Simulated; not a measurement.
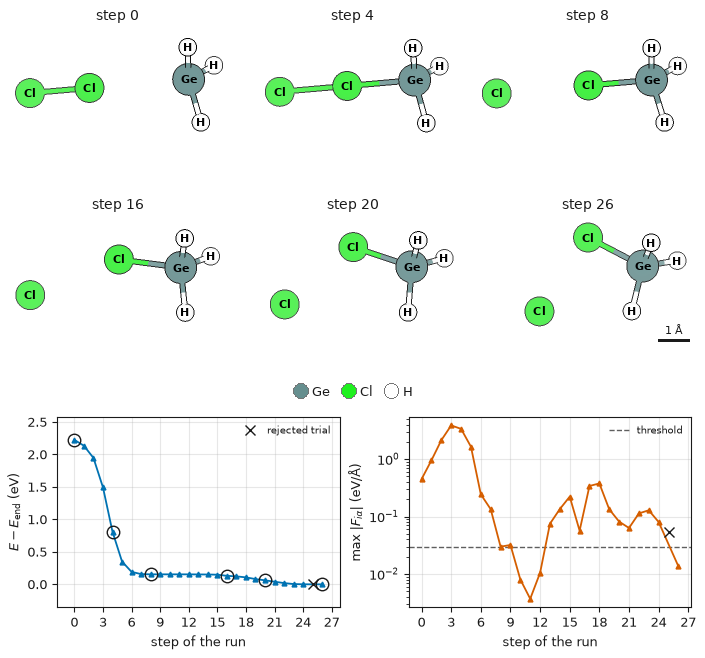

Frames of a relaxation of GeH$_{3}$Cl$_{2}$ (multiplicity 2), marked on the history of the run. The picture is a ball-and-stick view, seen at a tilt.

The run was meant to prepare an end point of a later path (reaction) calculation, from a guessed geometry; whether the relaxed structure still is that end point isn't judged here.

The calculation used UKS BHLYP-D4/def2-SVP.

Input file:
```yaml
crystal:
  periodic: [false, false, false]
  atoms:
    - { symbol: Ge, position_ang: [0.000417, 0.0, -0.313489] }
    - { symbol: Cl, position_ang: [-8.9e-05, 0.0, 3.100119] }
    - { symbol: H, position_ang: [1.472325, 0.0, -0.73391] }
    - { symbol: H, position_ang: [-0.735511, 1.274693, -0.733991] }
    - { symbol: H, position_ang: [-0.735511, -1.274693, -0.733991] }
    - { symbol: Cl, position_ang: [-3.1e-05, 0.0, 5.146663] }
magnetization:
  spin_polarized: true
  initial_magnetization: 1
basis:
  gaussian: { orbitals: def2-SVP }
hamiltonian:
  xc: { name: BHLYP }
  dispersion: d4
relax:
  f_tol: 0.03
  max_steps: 50
```

Run as
```bash
dft run input.yaml --threads 2 --pin off --max-ram 3072MiB --backend cpu --events-out ev --progress --plain --runs-dir out
```

Q: What happens along the run?

A: Over 25 accepted moves (26 points after the start) the energy falls by 2.225 eV. The largest force component goes from 0.45 to 0.014 eV/Å. The line search rejected the trial step at point 25 of the run, counted from 0. The forces were under the threshold at step 8 (counted from 0), but the run went on from there. The largest move after the best rigid fit is that of Cl6, 1.74 Å. By element the largest moves are Cl 1.74 Å, H 1.35 Å, Ge 0.56 Å. Some distances before and after: Ge1–Cl2 3.414 → 2.185 Å, Cl2–Cl6 2.047 → 2.869 Å, Ge1–H3 1.531 → 1.520 Å. New bonds form, among them: Ge1–Cl2 (3.41 → 2.18 Å). Bonds break, among them: Cl2–Cl6 (2.05 → 2.87 Å). From step 0 to 4: Cl2 moves most (0.78 Å), energy −1.415 eV. From step 4 to 8: Cl6 moves most (0.62 Å), energy −0.656 eV. From step 8 to 16: Cl2 moves most (0.52 Å), energy −0.023 eV. From step 16 to 20: Cl6 moves most (0.71 Å), energy −0.069 eV. From step 20 to 26: Cl6 moves most (0.68 Å), energy −0.062 eV.

Limits of the set-up: the start holds two separate molecules, 3.4 Å apart at their closest, whose relative position is a soft coordinate.

Cost: the BHLYP-D4/def2-SVP relaxation behind this (6 atoms in its input) needed 55 s of wall time on 2 threads of AMD EPYC 9R45 (Zen 5), with a peak memory of 0.3 GiB. The host was shared, so the time is rough. The program was a development build.
